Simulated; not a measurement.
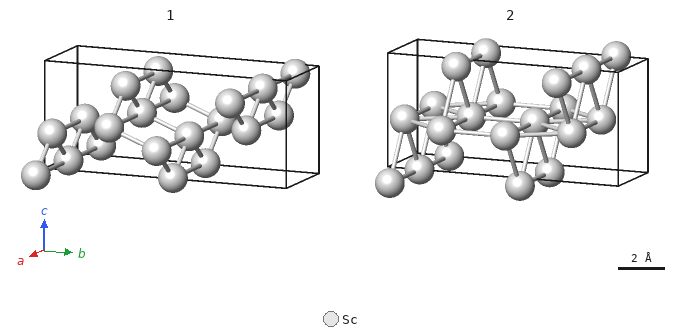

Two geometries of solid Sc (built on the black phosphorus_64 type) (coarse preliminary run), drawn at one scale. One is the start of a relaxation, the other its converged end. A ball-and-stick model of the conventional cell (2 times the calculation's cell), repeated 2 × 1 × 1 with one cell outlined, seen slightly off an axis. Lengths and directions refer to the drawn axes.

Level of theory: DFT PBEsol, scalar-relativistic, plane waves, PAW. Settings: plane-wave cutoff 420 eV; k-point mesh 6 × 6 × 4; occupations gaussian; smearing width 0.1 eV; no spin polarisation; cell and atoms relaxed; force threshold 0.04 eV/Å; at most 70 steps.

**Which of the two is the end point?**

Structure 2 is the relaxed one. Case: black phosphorus type (Cmce, No. 64). The energy falls by 1353 meV per atom in 7 accepted moves (8 points after the start). Largest force component: 1.9 eV/Å at the start, 0.0048 eV/Å at the end. The pressure goes from −2.09 to 0.00 GPa. At 1 point the geometry stayed and the basis and grid were re-selected for the new cell (energy shift of 0.1 meV per atom at most each time). The largest moves relative to the cell, 0.64 Å, are those of Sc atoms. The volume changes by −7.9 %, with a 3.680 → 3.352 Å (−8.9 %), b 11.675 → 11.142 Å (−4.6 %), c 4.870 → 5.159 Å (+5.9 %). Some distances before and after: Sc–Sc 4.093 → 3.007 Å, Sc–Sc 3.789 → 3.076 Å, Sc–Sc 2.411 → 3.077 Å, Sc–Sc 2.450 → 3.075 Å. New bonds form: Sc–Sc (3.79 → 3.08 Å), Sc–Sc (4.09 → 3.01 Å). Bond angles that change, for instance: Sc–Sc–Sc 99.5° → 66.0°, Sc–Sc–Sc 139.7° → 123.0°, Sc–Sc–Sc 103.4° → 90.0°. The space group (tolerance 0.01 Å) goes from Cmce (No. 64) to Fmmm (No. 69). The run took roughly 40 core-seconds on a shared host.
